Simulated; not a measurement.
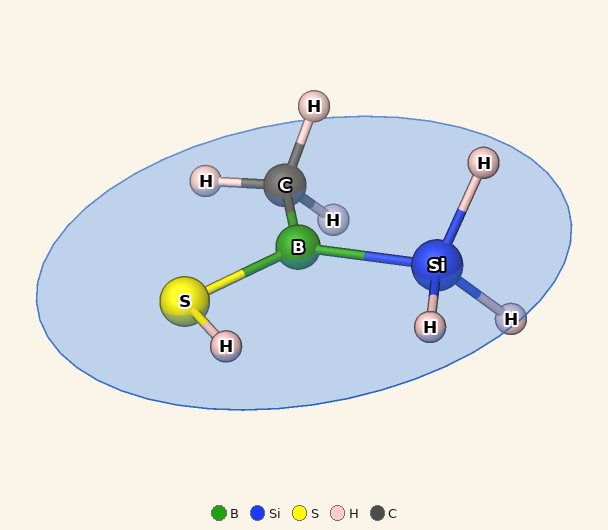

All proper rotation axes (lines) and mirror planes (discs) of the structure are drawn in. Depth is shown by fading: the farther an atom, the more it takes the colour of the background. The computed structure is the end point of a PBE0-D4/def2-TZVP optimisation.

Name the symmetry elements and the point group.

It has 1 mirror plane. Point group Cs. The group has 2 operations. The geometry is achiral, and symmetry allows a dipole moment.

Cost: the PBE0-D4/def2-TZVP run behind this (11 atoms in its input) took 33 s (wall time) on 4 threads of AMD EPYC 9R45. The host was shared, and the program was a development build.
